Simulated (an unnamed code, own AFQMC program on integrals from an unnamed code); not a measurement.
# SiH₄ (quintet): AFQMC on the coupled-cluster ladder, cc-pVDZ, part 2 of 2

unnamed code, Gaussian basis, and an in-house AFQMC program on its integrals; all values are calculated; cc-pVDZ, frozen cores. Earlier steps stand in the parts before.

### 12 Phaseless AFQMC, CISD trial on UHF (settings varied)

It reads the integrals that the CCSD(T) run on this determinant wrote.

Run with:

```bash
$ afqmc ham --method phaseless --trial cisd --walkers 20 --populations 1 --least-time 40 --time-step 0.0025 --steps-per-block 50 --equilibration-blocks 24 --max-blocks 320 --target-error 0.00068 --factor-cut 1e-05 --start spin_pure --seed 1069 --release-times 0.3,0.6,0.9,1.2 --release-step 0.02 --release-every 8 --taylor-order 6
```

Output:

```text
orbitals 33  electrons 6 2  factors 243 of 353
reference energy -290.81851343 Eh
CCSD correlation -0.11729103 Eh in 11 cycles, weight of the determinant in the CISD state 0.9094
energy of the start -290.935532 Eh
 block  time / (1/Eh)  mean weight  energy / Eh
     1     0.125  0.9998  -290.935102
     2     0.250  0.9996  -290.935181
     3     0.375  1.0003  -290.935377
     4     0.500  1.0006  -290.935857
     5     0.625  0.9985  -290.935943
     6     0.750  1.0000  -290.936589
     7     0.875  0.9997  -290.938438
     8     1.000  0.9998  -290.941586
     9     1.125  0.9995  -290.940282
    10     1.250  1.0003  -290.940369
    17     2.125  1.0012  -290.938577
    25     3.125  1.0018  -290.940169
    33     4.125  1.0002  -290.940051
    41     5.125  1.0002  -290.942230
    49     6.125  1.0008  -290.942396
    57     7.125  1.0002  -290.941753
    65     8.125  1.0012  -290.946675
    73     9.125  0.9992  -290.940126
    81    10.125  0.9991  -290.939958
    89    11.125  1.0006  -290.944024
    97    12.125  0.9990  -290.939460
   105    13.125  1.0000  -290.938737
   113    14.125  1.0003  -290.944065
   121    15.125  1.0005  -290.940675
   129    16.125  1.0015  -290.937410
   137    17.125  1.0004  -290.936819
   145    18.125  1.0001  -290.935999
   153    19.125  1.0006  -290.938347
   161    20.125  1.0001  -290.938520
   169    21.125  1.0001  -290.942808
   177    22.125  0.9991  -290.937755
   185    23.125  0.9994  -290.937828
   193    24.125  0.9995  -290.937233
   201    25.125  1.0004  -290.937387
   209    26.125  1.0002  -290.938876
   217    27.125  1.0000  -290.938826
   225    28.125  1.0011  -290.936216
   233    29.125  1.0013  -290.939128
   241    30.125  1.0021  -290.940408
   249    31.125  0.9998  -290.943508
   257    32.125  0.9998  -290.936614
   265    33.125  1.0005  -290.942212
   273    34.125  1.0002  -290.939120
   281    35.125  1.0005  -290.939234
   289    36.125  0.9992  -290.935202
   297    37.125  1.0010  -290.935298
   305    38.125  0.9997  -290.937732
   313    39.125  0.9982  -290.940259
   321    40.125  0.9997  -290.938820
   329    41.125  1.0013  -290.936368
   337    42.125  1.0012  -290.939280
blocks merged  error / Eh  count
     1  0.000144  320
     2  0.000193  160
     4  0.000254  80
     8  0.000323  40
    16  0.000404  20
    32  0.000497  10
released: time / (1/Eh)  energy / Eh  error  mean overlap
  0.30  -290.939476  0.000387  1.0288
  0.60  -290.939518  0.000356  1.0423
  0.90  -290.940263  0.000333  1.0194
  1.20  -290.940225  0.000483  1.0193
energy -290.939554 +/- 0.000404 Eh
```

Hardware: 1 thread of Intel Xeon Platinum 8259CL at 2.50GHz (Skylake/Cascade Lake), shared host.

Energy -7916.8686 ± 0.0110 eV. The run doesn't count as converged. Caveats: constraint bias not in the error; error not settled. The error still grows with block length (0.0088 to 0.0135 eV), so the bar may be too small.

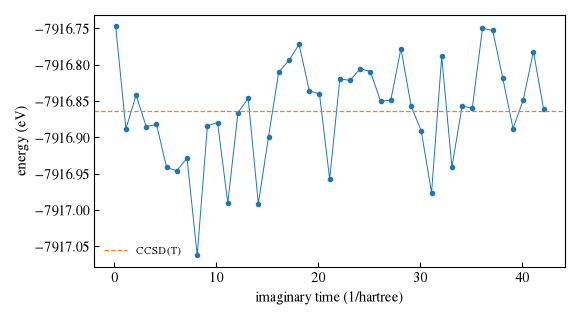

Block energies along the walk.

### 13 Phaseless AFQMC, single-determinant trial on UHF (settings varied)

It reads the integrals that the CCSD(T) run on this determinant wrote.

Run with:

```bash
$ afqmc ham --method phaseless --trial hf --walkers 160 --populations 1 --least-time 40 --time-step 0.005 --steps-per-block 5 --equilibration-blocks 120 --max-blocks 12 --target-error 0.00068 --factor-cut 1e-05 --start determinant --seed 3691 --release-times 0.5,1,2 --release-step 0.05 --release-every 40 --taylor-order 6
```

Output:

```text
orbitals 33  electrons 6 2  factors 243 of 353
reference energy -290.81851343 Eh
CCSD correlation -0.11729103 Eh in 11 cycles, weight of the determinant in the CISD state 0.9094
energy of the start -290.818513 Eh
 block  time / (1/Eh)  mean weight  energy / Eh
     1     0.025  1.0006  -290.823527
     2     0.050  1.0005  -290.828125
     3     0.075  1.0006  -290.832991
     4     0.100  1.0008  -290.836838
     5     0.125  0.9996  -290.841633
     6     0.150  1.0008  -290.844887
     7     0.175  1.0000  -290.848326
     8     0.200  1.0017  -290.850793
     9     0.225  1.0003  -290.854214
    10     0.250  1.0002  -290.856987
    13     0.325  1.0014  -290.865565
    16     0.400  1.0003  -290.876599
    19     0.475  1.0012  -290.884049
    22     0.550  1.0006  -290.888301
    25     0.625  1.0005  -290.891870
    28     0.700  0.9993  -290.894427
    31     0.775  1.0008  -290.899401
    34     0.850  1.0015  -290.904440
    37     0.925  1.0008  -290.907680
    40     1.000  1.0004  -290.913471
    43     1.075  0.9991  -290.916367
    46     1.150  0.9995  -290.919340
    49     1.225  1.0004  -290.919058
    52     1.300  0.9994  -290.919347
    55     1.375  1.0010  -290.919030
    58     1.450  0.9993  -290.923229
    61     1.525  1.0001  -290.923528
    64     1.600  1.0002  -290.922362
    67     1.675  0.9988  -290.925261
    70     1.750  0.9990  -290.924795
    73     1.825  0.9994  -290.923373
    76     1.900  1.0004  -290.922213
    79     1.975  1.0002  -290.921015
    82     2.050  1.0015  -290.925041
    85     2.125  0.9995  -290.927029
    88     2.200  0.9993  -290.930010
    91     2.275  1.0004  -290.931810
    94     2.350  0.9999  -290.931008
    97     2.425  1.0011  -290.933924
   100     2.500  1.0002  -290.935893
   103     2.575  0.9992  -290.936509
   106     2.650  0.9995  -290.937886
   109     2.725  0.9991  -290.941428
   112     2.800  0.9995  -290.939473
   115     2.875  1.0003  -290.945701
   118     2.950  1.0000  -290.944324
   121     3.025  0.9999  -290.945353
   124     3.100  1.0001  -290.940745
   127     3.175  1.0002  -290.941618
   130     3.250  1.0001  -290.946024
no energy: too few blocks
```

Hardware: 1 thread of Intel Xeon Platinum 8259CL at 2.50GHz (Skylake/Cascade Lake), shared host.

No energy. The run doesn't count as converged.

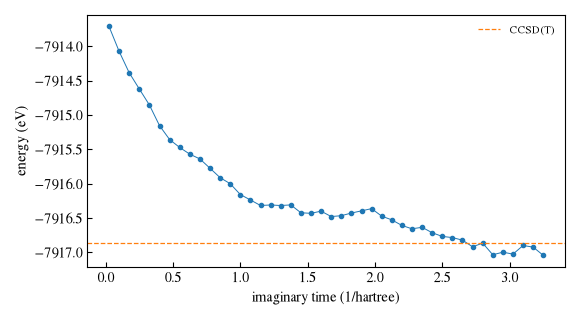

Block energies along the walk.

### 14 AFQMC on the ladder

On the UHF determinant, counted from CCSDT(Q) (a yardstick, not exact):

```
                                              level  energy (eV)  from CCSDT(Q) (kJ/mol)  statistical error (kJ/mol)
                                                 HF   -7913.5749                  +320.9                                     
                                                MP2   -7915.9760                   +89.2                                     
                                               CCSD   -7916.7665                   +12.9                                     
                                            CCSD(T)   -7916.8640                    +3.5                                     
                                           CCSDT(Q)   -7916.9005                     0.0                                     
Phaseless AFQMC, CISD trial, step 0.005, 60 walkers   -7916.8650                    +3.4                         0.5
```

The functionals' totals stand on their own zeros and serve differences with other points: PBE -7926.142 eV; r2SCAN -7929.755 eV; PBE0 -7926.880 eV; B3LYP -7930.903 eV; wB97M-V -7928.511 eV; B2PLYP -7926.282 eV.

### 15 Summary of results

The summary covers parts 1 to 2.

| quantity | value |
| --- | --- |
| CCSD(T) on UHF from CCSDT(Q) | +3.5 kJ/mol |
| Phaseless AFQMC, CISD trial on UHF from CCSDT(Q) | +3.4 ± 0.5 kJ/mol |

**Reading.** On UHF the phaseless walk with the CISD trial lies +3.4 kJ/mol from CCSDT(Q), 6 times its error bar. Error bars are statistical and leave out the constraint, the time step and what remains of the start.
